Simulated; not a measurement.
# BO: which structure is lowest, part 3 of 4

Which of 2 starting structures gives the lowest energy for BO? Each is relaxed alike.

DFT PBE, scalar-relativistic, plane waves, PAW. The steps go on from the part before.

### Step 5. Candidate B: hexagonal BN type (P6_3/mmc, No. 194)

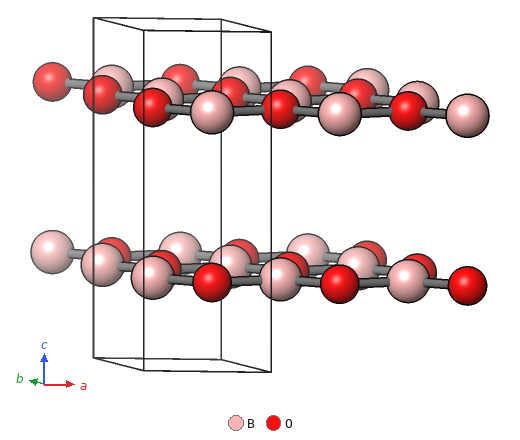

The start of candidate B, seen slightly off an axis (boron pink, oxygen red); 3×3×1 cells, with atoms on the faces drawn twice.

```cif
data_structure
_symmetry_space_group_name_H-M 'P 1'
_symmetry_Int_Tables_number 1
_cell_length_a 2.5342
_cell_length_b 2.5342
_cell_length_c 6.7415
_cell_angle_alpha 90.000
_cell_angle_beta 90.000
_cell_angle_gamma 120.000
_cell_volume 37.49
loop_
_atom_site_label
_atom_site_type_symbol
_atom_site_fract_x
_atom_site_fract_y
_atom_site_fract_z
_atom_site_occupancy
B1 B 0.33333 0.66667 0.25000 1
B2 B 0.66667 0.33333 0.75000 1
O1 O 0.33333 0.66667 0.75000 1
O2 O 0.66667 0.33333 0.25000 1
```

### Step 6. Quick check of gap, pressure and forces (candidate B)

input.yaml reads:

```yaml
crystal:
  lattice:
    - [2.5341927787, 0.0, 0.0]
    - [-1.2670963894, 2.1946753245, 0.0]
    - [0.0, 0.0, 6.7415418784]
  atoms:
    - { symbol: B, position: [0.3333333333, 0.6666666667, 0.25] }
    - { symbol: B, position: [0.6666666667, 0.3333333333, 0.75] }
    - { symbol: O, position: [0.3333333333, 0.6666666667, 0.75] }
    - { symbol: O, position: [0.6666666667, 0.3333333333, 0.25] }
basis:
  ecutwfc: 420
kpoints:
  mp_grid: { grid: [12, 12, 4] }
hamiltonian:
  xc: pbe
scf:
  occupations: { method: gaussian, width: 0.1 }
  lower_state_search: "off"
output:
  forces: true
  stress: true
  eigenvalues: true
```

The run is started by

```
$ dft run input.yaml --threads 1 --pin off --max-ram 2560MiB --backend cpu --events-out ev --progress --plain --runs-dir out
```

The program printed (excerpt; [...] marks lines left out):

```text
Warning: RAYON_NUM_THREADS=1 ignored (pool sized by the plan → 1); use --threads N
[...]
Pseudopotentials: kind: paw
Pseudopotential: B, paw, valence charge 3, recommended cutoff 420 eV (normal), B.paw
Pseudopotential: O, paw, valence charge 6, recommended cutoff 420 eV (normal), O.paw
Functional definition: PBE
[...]
Crystal: 4 atoms, lattice volume = 37.495 Å³
[...]
  atom   3  O     -0.00000000     0.00000000     0.00000000
  atom   4  O      0.00000000    -0.00000000     0.00000000
[...]
--- Stress (GPa, compression-positive) ---
       -1.302656       0.000000       0.000000
        0.000000      -1.302656       0.000000
        0.000000       0.000000       2.667016
  P = ⅓ Tr σ = 0.0206 GPa (0.206 kbar)
--- Band table (eV; the first three rows and the last of 57) ---
  k-point 0: bands = ["-18.4663", "-18.3556", "-3.1278", "-1.8264", "-1.1102", "-1.1102", "-1.0934", "-1.0934", "7.0438", "10.6534", "10.8909", "13.9026", "14.3768"]
[...]
```

Run time: 2 s. Hardware: 1 thread of Intel Xeon Platinum 8259CL at 2.50GHz (Skylake/Cascade Lake), shared host; peak memory 0.36 GiB.

The probe gives pressure 0.0 GPa, largest force 0.00 eV/Å, gap on this mesh none (metal). By this gap the next run takes a mesh of 24×24×8.

### Step 7. The relaxation (candidate B)

Changes to input.yaml since step 6:

```diff
@@ -13,3 +13,3 @@
 kpoints:
-  mp_grid: { grid: [12, 12, 4] }
+  mp_grid: { grid: [24, 24, 8] }
 hamiltonian:
@@ -18,3 +18,2 @@
   occupations: { method: gaussian, width: 0.1 }
-  lower_state_search: "off"
 output:
@@ -23 +22,6 @@
   eigenvalues: true
+relax:
+  adjacent_minimum: "off"
+  f_tol: 0.01
+  max_steps: 80
+  cell: { stress_tol: 0.05 }
```

The run is started by

```
$ dft run input.yaml --threads 1 --pin off --max-ram 2560MiB --backend cpu --events-out ev --progress --plain --runs-dir out
```

The program printed:

```text
Warning: RAYON_NUM_THREADS=1 ignored (pool sized by the plan → 1); use --threads N
[... 9 set-up lines as earlier in the session ...]
Crystal: 4 atoms, lattice volume = 37.495 Å³
Basis set: ecut = 420 eV, 737 PW (Γ), exchange–correlation on 36×36×96 points (8 copies of the dense FFT grid, shifted against one another)
Bands: 13, of which v1, the nominal top of the filled ones, is band 9 counted from 1 (8 counted from 0)
[... 1 set-up line as earlier in the session ...]
Space group: P63/mmc (ITA 194), of the structure as read, at distance tolerance 3.3e-5 Å
k-points: 305 of 4608
[... 8 set-up lines as earlier in the session ...]
SCF iter   1: F=—  HF=-1443.142148 eV  |F-HF|=—  |Δ(HF+E_count)|=         —  Δρ=3.17e-2  dr2=2.76e-1  ethr=1.77e-3  ⟨swp⟩=6.0  Hψ=22539  notcnv=0
preconditioner: auto → none  [metal: Δε(μ)=0.004 eV  Ē_g=13.375 eV  σ=0.100 eV  W_gap=0.02  n_scr=4 (ndim 8)  ℏωp=22.7 eV  f_vac=0.000  D(μ)=1.91/eV (n_scr^D=24)  sad-step TF]
SCF iter   2: F=—  HF=-1443.089250 eV  |F-HF|=—  |Δ(HF+E_count)|=   5.29e-2  Δρ=1.45e-2  dr2=6.17e-2  ethr=1.53e-3  ⟨swp⟩=2.0  Hψ=7409  notcnv=0  defer=37
SCF iter   3: F=—  HF=-1443.075585 eV  |F-HF|=—  |Δ(HF+E_count)|=   1.37e-2  Δρ=2.10e-3  dr2=1.47e-3  ethr=3.43e-4  ⟨swp⟩=2.9  Hψ=6964  notcnv=0  defer=37
SCF iter   4: F=—  HF=-1443.075472 eV  |F-HF|=—  |Δ(HF+E_count)|=   1.13e-4  Δρ=3.13e-4  dr2=1.34e-5  ethr=8.19e-6  ⟨swp⟩=2.6  Hψ=7027  notcnv=0  defer=37
SCF iter   5: F=—  HF=-1443.075460 eV  |F-HF|=—  |Δ(HF+E_count)|=   1.22e-5  Δρ=1.33e-5  dr2=3.38e-8  ethr=7.43e-8  ⟨swp⟩=2.1  Hψ=6619  notcnv=0  defer=37
SCF iter   6: F=-1443.075460 eV  HF=-1443.075460 eV  |F-HF|=4.56e-10  |Δ(HF+E_count)|=   1.04e-7  Δρ=1.88e-6  dr2=6.96e-10  ethr=1.88e-10  ⟨swp⟩=2.8  Hψ=15355  notcnv=0
SCF 1 converged in 6 iterations: F = -1443.075460 eV  dr2 = 6.96e-10
relax step   1: F+E_penalty+E_count = -1443.07545966 eV  Δ(F+E_penalty+E_count) = +0.000e0 eV  max|allowed force component| = 1.839e-16 eV/Å  Δτ_max = 0.0000 Å  P = -0.139 GPa  Ω = 37.495 Å³  (6 SCF iters, dr2 threshold 1.00e-7 eV, accepted)
Crystal: 4 atoms, lattice volume = 39.247 Å³
Basis set: ecut = 420 eV, 785 PW (Γ), exchange–correlation on 36×36×96 points (8 copies of the dense FFT grid, shifted against one another)
[... 2 set-up lines as earlier in the session ...]
iter 1 solved again at ethr=1.22e-5 eV; its pass at ethr=3.10e-3 eV (dr2=2.20e-3 eV) is discarded
SCF iter   1: F=—  HF=-1443.078157 eV  |F-HF|=—  |Δ(HF+E_count)|=         —  Δρ=3.09e-3  dr2=2.13e-3  ethr=1.22e-5  ⟨swp⟩=2.0  Hψ=31998  notcnv=0
preconditioner: auto → none  [metal: Δε(μ)=0.005 eV  Ē_g=13.509 eV  σ=0.100 eV  W_gap=0.03  n_scr=4 (ndim 8)  ℏωp=22.2 eV  f_vac=0.000  D(μ)=2.01/eV (n_scr^D=24)]
SCF iter   2: F=—  HF=-1443.078718 eV  |F-HF|=—  |Δ(HF+E_count)|=   5.61e-4  Δρ=1.59e-3  dr2=5.16e-4  ethr=1.18e-5  ⟨swp⟩=1.1  Hψ=4228  notcnv=0
SCF iter   3: F=—  HF=-1443.079005 eV  |F-HF|=—  |Δ(HF+E_count)|=   2.87e-4  Δρ=3.80e-4  dr2=4.12e-5  ethr=2.86e-6  ⟨swp⟩=2.5  Hψ=5916  notcnv=0
SCF iter   4: F=—  HF=-1443.078977 eV  |F-HF|=—  |Δ(HF+E_count)|=   2.78e-5  Δρ=4.67e-5  dr2=2.62e-7  ethr=2.29e-7  ⟨swp⟩=2.2  Hψ=6362  notcnv=0
iter 5 did not close the SCF: its close was put off for the readings that it lacked (scf_convergence_deferred on its scf_iter line)
SCF iter   5: F=-1443.078977 eV  HF=-1443.078977 eV  |F-HF|=9.67e-9  |Δ(HF+E_count)|=   2.92e-7  Δρ=8.53e-6  dr2=2.04e-8  ethr=1.46e-9  ⟨swp⟩=2.2  Hψ=6758  notcnv=0
SCF iter   6: F=-1443.078977 eV  HF=-1443.078977 eV  |F-HF|=8.71e-11  |Δ(HF+E_count)|=   1.48e-9  Δρ=1.36e-6  dr2=4.13e-10  ethr=1.13e-10  ⟨swp⟩=2.0  Hψ=12371  notcnv=0
SCF 2 converged in 6 iterations: F = -1443.078977 eV  dr2 = 4.13e-10
relax step   2: F+E_penalty+E_count = -1443.07897749 eV  Δ(F+E_penalty+E_count) = -3.518e-3 eV  max|allowed force component| = 5.933e-16 eV/Å  Δτ_max = 0.0000 Å  P = -1.021 GPa  Ω = 39.247 Å³  energy of the carried Pulay correction = -9.773e-3 eV  (6 SCF iters, dr2 threshold 4.00e-7 eV, accepted)
Crystal: 4 atoms, lattice volume = 38.942 Å³
iter 1 solved again at ethr=1.20e-6 eV; its pass at ethr=3.10e-3 eV (dr2=2.15e-4 eV) is discarded
SCF iter   1: F=—  HF=-1443.081357 eV  |F-HF|=—  |Δ(HF+E_count)|=         —  Δρ=6.94e-4  dr2=1.78e-4  ethr=1.20e-6  ⟨swp⟩=2.8  Hψ=28930  notcnv=0
preconditioner: auto → none  [metal: Δε(μ)=0.003 eV  Ē_g=13.553 eV  σ=0.100 eV  W_gap=0.01  n_scr=4 (ndim 8)  ℏωp=22.3 eV  f_vac=0.000  D(μ)=2.02/eV (n_scr^D=24)]
SCF iter   2: F=—  HF=-1443.081293 eV  |F-HF|=—  |Δ(HF+E_count)|=   6.34e-5  Δρ=2.86e-4  dr2=2.79e-5  ethr=9.86e-7  ⟨swp⟩=2.4  Hψ=6444  notcnv=0
SCF iter   3: F=—  HF=-1443.081292 eV  |F-HF|=—  |Δ(HF+E_count)|=   9.99e-7  Δρ=5.85e-5  dr2=1.09e-6  ethr=1.55e-7  ⟨swp⟩=2.4  Hψ=6005  notcnv=0
iter 4 did not close the SCF: its close was put off for the readings that it lacked (scf_convergence_deferred on its scf_iter line)
SCF iter   4: F=-1443.081292 eV  HF=-1443.081292 eV  |F-HF|=2.06e-8  |Δ(HF+E_count)|=   1.66e-7  Δρ=1.19e-5  dr2=1.95e-8  ethr=6.03e-9  ⟨swp⟩=2.3  Hψ=6501  notcnv=0
iter 5 did not close the SCF: its close was put off for the readings that it lacked (scf_convergence_deferred on its scf_iter line)
SCF iter   5: F=-1443.081292 eV  HF=-1443.081292 eV  |F-HF|=8.94e-11  |Δ(HF+E_count)|=   2.49e-8  Δρ=8.54e-7  dr2=1.07e-10  ethr=1.08e-10  ⟨swp⟩=2.0  Hψ=6421  notcnv=0
SCF iter   6: F=-1443.081292 eV  HF=-1443.081292 eV  |F-HF|=0.00e0  |Δ(HF+E_count)|=  1.37e-10  Δρ=1.04e-7  dr2=2.46e-12  ethr=1.00e-12  ⟨swp⟩=1.0  Hψ=11713  notcnv=0
SCF 3 converged in 6 iterations: F = -1443.081292 eV  dr2 = 2.46e-12
relax step   3: F+E_penalty+E_count = -1443.08129243 eV  Δ(F+E_penalty+E_count) = -2.315e-3 eV  max|allowed force component| = 3.712e-16 eV/Å  Δτ_max = 0.0000 Å  P = -0.306 GPa  Ω = 38.942 Å³  energy of the carried Pulay correction = -8.228e-3 eV  (6 SCF iters, dr2 threshold 4.00e-7 eV, accepted)
[... from here on, the SCF cycles and remarks between the steps are left out ...]
relax step   4: F+E_penalty+E_count = -1443.08156740 eV  Δ(F+E_penalty+E_count) = -2.750e-4 eV  max|allowed force component| = 1.862e-16 eV/Å  Δτ_max = 0.0000 Å  P = -0.015 GPa  Ω = 38.893 Å³  energy of the carried Pulay correction = -8.020e-3 eV  (6 SCF iters, dr2 threshold 4.00e-7 eV, accepted)
relax step   5: F+E_penalty+E_count = -1443.09415977 eV  Δ(F+E_penalty+E_count) = -1.259e-2 eV  max|allowed force component| = 2.244e-16 eV/Å  Δτ_max = 0.0000 Å  P = +0.460 GPa  Ω = 38.893 Å³  stress off target by 1.05e0 GPa  SCF on the basis re-selected at this cell (its energy is not comparable with the rows above)  (6 SCF iters)
relax step   6: F+E_penalty+E_count = -1443.09341729 eV  Δ(F+E_penalty+E_count) = +7.425e-4 eV  max|allowed force component| = 2.244e-16 eV/Å  Δτ_max = 0.0000 Å  P = +0.182 GPa  Ω = 39.483 Å³  energy of the carried Pulay correction = -3.367e-3 eV  (6 SCF iters, dr2 threshold 4.00e-7 eV, accepted)
relax step   7: F+E_penalty+E_count = -1443.09170630 eV  Δ(F+E_penalty+E_count) = +1.711e-3 eV  max|allowed force component| = 7.205e-16 eV/Å  Δτ_max = 0.0000 Å  P = -0.001 GPa  Ω = 39.828 Å³  energy of the carried Pulay correction = -5.489e-3 eV  (6 SCF iters, dr2 threshold 3.68e-7 eV, accepted)
relax step   8: F+E_penalty+E_count = -1443.09814426 eV  Δ(F+E_penalty+E_count) = -6.438e-3 eV  max|allowed force component| = 5.759e-16 eV/Å  Δτ_max = 0.0000 Å  P = +0.096 GPa  Ω = 39.828 Å³  stress off target by 3.55e-1 GPa  SCF on the basis re-selected at this cell (its energy is not comparable with the rows above)  (6 SCF iters)
relax step   9: F+E_penalty+E_count = -1443.09684259 eV  Δ(F+E_penalty+E_count) = +1.302e-3 eV  max|allowed force component| = 5.956e-16 eV/Å  Δτ_max = 0.0000 Å  P = +0.019 GPa  Ω = 40.137 Å³  energy of the carried Pulay correction = -1.710e-3 eV  (6 SCF iters, dr2 threshold 3.14e-7 eV, accepted)
relax step  10: F+E_penalty+E_count = -1443.09651390 eV  Δ(F+E_penalty+E_count) = +3.287e-4 eV  max|allowed force component| = 2.972e-16 eV/Å  Δτ_max = 0.0000 Å  P = +0.000 GPa  Ω = 40.197 Å³  energy of the carried Pulay correction = -2.050e-3 eV  (6 SCF iters, dr2 threshold 8.13e-9 eV, accepted)
relax step  11: F+E_penalty+E_count = -1443.09872452 eV  Δ(F+E_penalty+E_count) = -2.211e-3 eV  max|allowed force component| = 3.539e-16 eV/Å  Δτ_max = 0.0000 Å  P = +0.031 GPa  Ω = 40.197 Å³  stress off target by 1.20e-1 GPa  SCF on the basis re-selected at this cell (its energy is not comparable with the rows above)  (6 SCF iters)
relax step  12: F+E_penalty+E_count = -1443.09809810 eV  Δ(F+E_penalty+E_count) = +6.264e-4 eV  max|allowed force component| = 7.401e-16 eV/Å  Δτ_max = 0.0000 Å  P = +0.003 GPa  Ω = 40.322 Å³  energy of the carried Pulay correction = -6.783e-4 eV  (6 SCF iters, dr2 threshold 3.62e-8 eV, accepted)
iter 1 solved again at ethr=4.46e-8 eV; its pass at ethr=3.10e-3 eV (dr2=8.04e-6 eV) is discarded
SCF iter   1: F=—  HF=-1443.098738 eV  |F-HF|=—  |Δ(HF+E_count)|=         —  Δρ=3.87e-5  dr2=8.29e-8  ethr=4.46e-8  ⟨swp⟩=3.0  Hψ=33257  notcnv=0
SCF iter   2: F=—  HF=-1443.098814 eV  |F-HF|=—  |Δ(HF+E_count)|=   7.61e-5  Δρ=1.75e-5  dr2=1.48e-8  ethr=4.61e-10  ⟨swp⟩=2.2  Hψ=6291  notcnv=0
SCF iter   3: F=—  HF=-1443.098814 eV  |F-HF|=—  |Δ(HF+E_count)|=   6.01e-8  Δρ=2.46e-6  dr2=3.10e-10  ethr=8.25e-11  ⟨swp⟩=2.2  Hψ=6753  notcnv=0
iter 4 did not close the SCF: its close was put off for the readings that it lacked (scf_convergence_deferred on its scf_iter line)
SCF iter   4: F=-1443.098814 eV  HF=-1443.098814 eV  |F-HF|=1.05e-11  |Δ(HF+E_count)|=   1.41e-9  Δρ=2.73e-7  dr2=8.24e-12  ethr=1.72e-12  ⟨swp⟩=2.0  Hψ=6744  notcnv=0
iter 5 did not close the SCF: its close was put off for the readings that it lacked (scf_convergence_deferred on its scf_iter line)
SCF iter   5: F=-1443.098814 eV  HF=-1443.098814 eV  |F-HF|=1.14e-12  |Δ(HF+E_count)|=  1.34e-11  Δρ=3.43e-8  dr2=4.05e-13  ethr=1.00e-12  ⟨swp⟩=1.0  Hψ=3965  notcnv=0
iter 6 did not close the SCF: its close was put off for the readings that it lacked (scf_convergence_deferred on its scf_iter line)
SCF iter   6: F=-1443.098814 eV  HF=-1443.098814 eV  |F-HF|=6.82e-13  |Δ(HF+E_count)|=  4.55e-13  Δρ=9.74e-9  dr2=2.64e-14  ethr=1.00e-12  ⟨swp⟩=1.0  Hψ=3965  notcnv=0
iter 7 did not close the SCF: its close was put off for the readings that it lacked (scf_convergence_deferred on its scf_iter line)
SCF iter   7: F=-1443.098814 eV  HF=-1443.098814 eV  |F-HF|=4.55e-13  |Δ(HF+E_count)|=  4.55e-13  Δρ=3.51e-9  dr2=2.83e-15  ethr=1.00e-12  ⟨swp⟩=1.0  Hψ=3965  notcnv=0
SCF iter   8: F=-1443.098814 eV  HF=-1443.098814 eV  |F-HF|=4.55e-13  |Δ(HF+E_count)|=  4.55e-13  Δρ=9.83e-10  dr2=2.02e-16  ethr=1.00e-12  ⟨swp⟩=1.4  Hψ=9378  notcnv=0
SCF 13 converged in 8 iterations: F = -1443.098814 eV  dr2 = 2.02e-16
relax step  13: F+E_penalty+E_count = -1443.09881400 eV  Δ(F+E_penalty+E_count) = -7.159e-4 eV  max|allowed force component| = 5.944e-16 eV/Å  Δτ_max = 0.0000 Å  P = +0.013 GPa  Ω = 40.322 Å³  stress off target by 4.67e-2 GPa  SCF on the basis re-selected at this cell (its energy is not comparable with the rows above)  (8 SCF iters)
basis re-selected at this cell: Δ(F+E_penalty+E_count) = -7.159e-4 eV, ΔP = +0.010 GPa vs the last step (what re-selecting the basis moved, of the pressure what is left beyond the Pulay correction that the steps carried, after the strain that the cell walked since its last selection, with what the two solves' SCF thresholds leave and, on support functions, any second-order correction that the steps lacked; it is no measure of the basis error at this ecutwfc). This SCF's stress stands 4.67e-2 GPa from its target on what of the cell is left free (relax.cell.stress_tol is 5.00e-2 GPa) and its largest allowed force component is 5.94e-16 eV/Å (relax.f_tol is 1.00e-2 eV/Å): within both
SCF converged after 8 iterations
Free energy (F): -1443.098814 eV
Harris-Foulkes:  -1443.098814 eV  (|F-HF|=4.55e-13)
Internal energy: -1443.088751 eV  (E = F + TS)
E sigma→0 (E₀):  -1443.093783 eV
Entropy (-TS):   -0.010063 eV (-2.516 meV/atom)
Fermi energy:    8.320356 eV
--- Per-component energies (eV) ---
  E_band       = -101.607414
  E_kinetic    = 453.346530
  E_local      = -1143.757822  (includes V_loc(G=0)·N_el)
  E_nonlocal   = 116.656566
  E_hartree    = 405.057023
  E_xc         = -207.968315
  E_vxc        = -259.670153  (∫ρ·V_xc dr)
  E_paw        = -474.637762  (= ΣΔE_a)
  E_vpaw       = -78.301612  (= ΣTr[D̂ρ^β])
  E_aug_tail   = 0.005029  (compensation charges beyond the density's cutoff)
  E_ewald      = -591.790001
  E_smearing   = -0.010063  (= −TS)
  E_closure    = 0.000000  (closes the sum)
  Σ components = -1443.098814   (vs F -1443.098814, Δ=0.00e0)
--- Forces (eV/Å), atoms counted from 1 ---
  atom   1  B     -0.00000000    -0.00000000     0.00000000
  atom   2  B      0.00000000     0.00000000     0.00000000
  atom   3  O      0.00000000     0.00000000     0.00000000
  atom   4  O     -0.00000000    -0.00000000     0.00000000
  max |Σ_I F_I| component: 9.25e-18 eV/Å
--- Stress (GPa, compression-positive) ---
       -0.004075      -0.000000       0.000000
       -0.000000      -0.004075       0.000000
        0.000000       0.000000       0.046674
  P = ⅓ Tr σ = 0.0128 GPa (0.128 kbar)
--- Band table (eV; the first three rows and the last of 305) ---
  k-point 0: bands = ["-19.3643", "-19.3109", "-3.7893", "-2.9696", "-1.9961", "-1.9961", "-1.9886", "-1.9886", "6.2918", "9.5459", "9.7436", "12.8206", "13.5925"]
  k-point 1: bands = ["-19.3623", "-19.3129", "-3.7617", "-3.0051", "-1.9953", "-1.9953", "-1.9890", "-1.9890", "6.3753", "9.0937", "10.1702", "12.6739", "13.5934"]
  k-point 2: bands = ["-19.3565", "-19.3187", "-3.6811", "-3.1036", "-1.9944", "-1.9944", "-1.9896", "-1.9896", "6.6162", "8.5404", "10.6535", "12.3492", "13.5970"]
  k-point 304: bands = ["-17.2610", "-17.2610", "-6.8522", "-6.8522", "-6.1916", "-6.1916", "-0.0428", "-0.0428", "7.9092", "7.9092", "14.0311", "14.0311", "15.0948"]
--- Relaxed structure (9 steps of the walk, 9 accepted, 4 SCFs on fresh bases) ---
  F+E_penalty+E_count = -1443.09881400 eV   max|allowed force component| = 5.944e-16 eV/Å   (the final SCF, on the basis selected at the relaxed cell)
  cell:  # Å, volume = 40.3225 Å³
    - [2.5273005885643873, 2.878902850363213e-11, 0.0]
    - [-1.2636502943071255, 2.1887065126817284, 0.0]
    - [0.0, 0.0, 7.289587826172663]
  atoms:
    - { symbol: B, position: [0.3333333333333333, 0.6666666666666666, 0.25] }
    - { symbol: B, position: [0.6666666666666666, 0.3333333333333333, 0.75] }
    - { symbol: O, position: [0.3333333333333333, 0.6666666666666666, 0.75] }
    - { symbol: O, position: [0.6666666666666666, 0.3333333333333333, 0.25] }
```

Run time: 3.1 min. Hardware: 1 thread of Intel Xeon Platinum 8259CL at 2.50GHz (Skylake/Cascade Lake), shared host; peak memory 0.5 GiB.

Step by step:

```
step  E - E(step 1) (eV/cell)  largest force component (eV/Å)  pressure (GPa)  volume (Å³)
   1                   0.0000                          0.0000           -0.14        37.49
   2                  -0.0035                          0.0000           -1.02        39.25
   3                  -0.0058                          0.0000           -0.31        38.94
   4                  -0.0061                          0.0000           -0.02        38.89
   5                  -0.0187                          0.0000            0.46        38.89
   6                  -0.0180                          0.0000            0.18        39.48
   7                  -0.0162                          0.0000            0.00        39.83
   8                  -0.0227                          0.0000            0.10        39.83
   9                  -0.0214                          0.0000            0.02        40.14
  10                  -0.0211                          0.0000            0.00        40.20
  11                  -0.0233                          0.0000            0.03        40.20
  12                  -0.0226                          0.0000            0.00        40.32
  13                  -0.0234                          0.0000            0.01        40.32
```

Step 1 is the start. Steps 5, 8, 11, 13 each repeat the geometry before them on a plane-wave basis chosen anew, so the energy can jump there without any move. The walk judges its steps with a correction for the finite basis (Pulay term) that this column leaves out, so accepted steps can climb here and lower ones be refused.

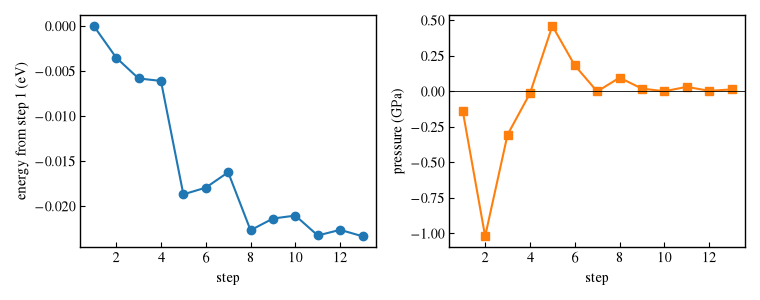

Energy and pressure along the relaxation.

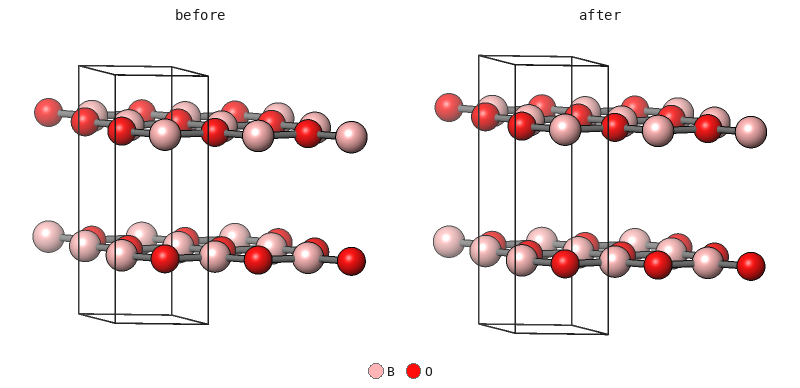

The structure before (left) and after (right) the relaxation, drawn at the same scale.

|  | before | after | change |
| --- | --- | --- | --- |
| a (Å) | 2.534 | 2.527 | -0.3 % |
| b (Å) | 2.534 | 2.527 | -0.3 % |
| c (Å) | 6.742 | 7.290 | +8.1 % |
| volume (Å³/atom) | 9.37 | 10.08 | +7.5 % |
| shortest distance (Å) | 1.463 | 1.459 | -0.3 % |
| space group (0.01 Å) | P6_3/mmc | P6_3/mmc | same |

The run keeps the 24 symmetry operations of the start, so it could not have lowered the symmetry.

(Continued in part 4 of 4.)
